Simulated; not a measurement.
# Relaxation around N on the Al site in AlN

N on the Al site in AlN, a crystal with space group P6₃mc: charge state +1, in a supercell of 96 atoms whose total spin moment was set to 1 μB. The atoms were relaxed with r²SCAN.

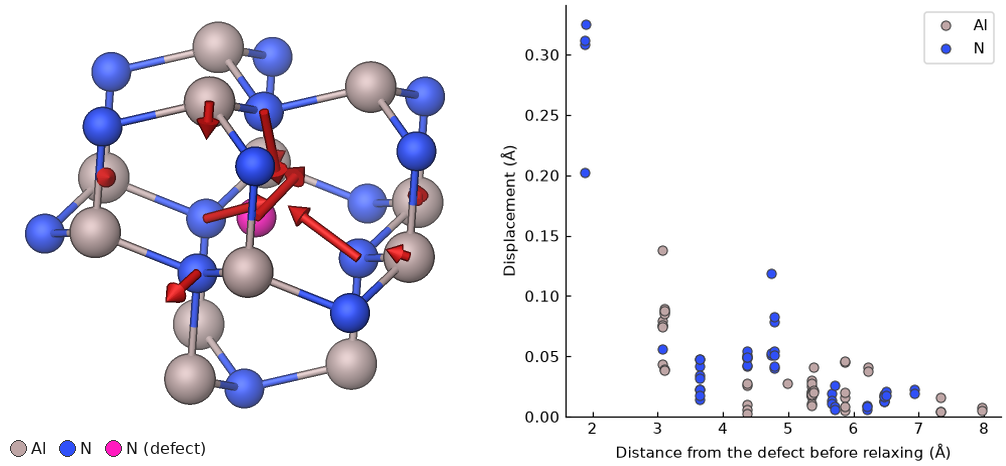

Left: the surroundings of the defect before relaxing, with arrows 5 times as long as the displacements. Right: how far each other atom moves.

The nearest neighbours of the N atom are four N. Some of them move toward it and others away: N from 1.89–1.90 Å to 1.50–2.41 Å. N itself leaves the site's centre by 0.32 Å. The largest displacement of another atom is 0.33 Å; beyond 5.0 Å, half the shortest distance between a defect and its periodic image, no atom moves by more than 0.05 Å.

Cost of the run (relaxation of atoms, r2SCAN, spin-polarised, Al47N49, 96 atoms, charge +1, k-mesh 1×1×1, cutoff 500 eV): 5.7 min of wall time on 4 threads of Arm Neoverse V1, shared host.
